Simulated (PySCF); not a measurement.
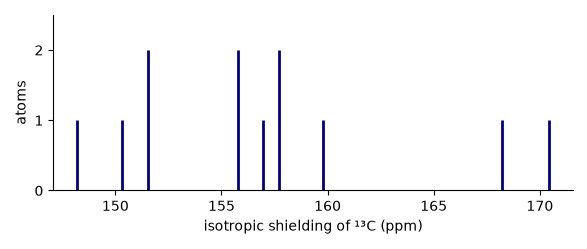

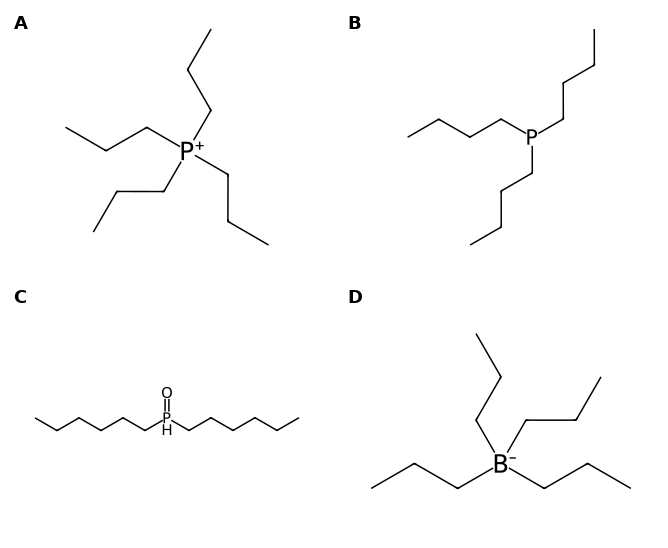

The sticks are computed shieldings of one of the molecules, for one fixed geometry (PBE0-D3(BJ)/def2-SVP) without averaging over rotations. Low shielding means a high chemical shift. Method: GIAO PBE0/pcSseg-1 NMR shielding, non-relativistic, IEF-PCM chloroform (PySCF 2.14.0).

Question: Which molecule gives this pattern?

Answer: C, `CCCCCC[PH](=O)CCCCCC`. Its 12 C atoms give lines at 148.2, 150.3, 151.5 (2 atoms), 155.8 (2 atoms), 156.9, 157.7 (2 atoms), 159.8, 168.2, 170.4 ppm.

Cost: 4 timed runs behind this (PBE0/pcSseg-1 NMR shielding; inputs of 40 to 41 atoms) took 27 to 42 s of wall time each, on 2 threads of various Arm Neoverse processors. The hosts were shared with other jobs, which can slow a run.
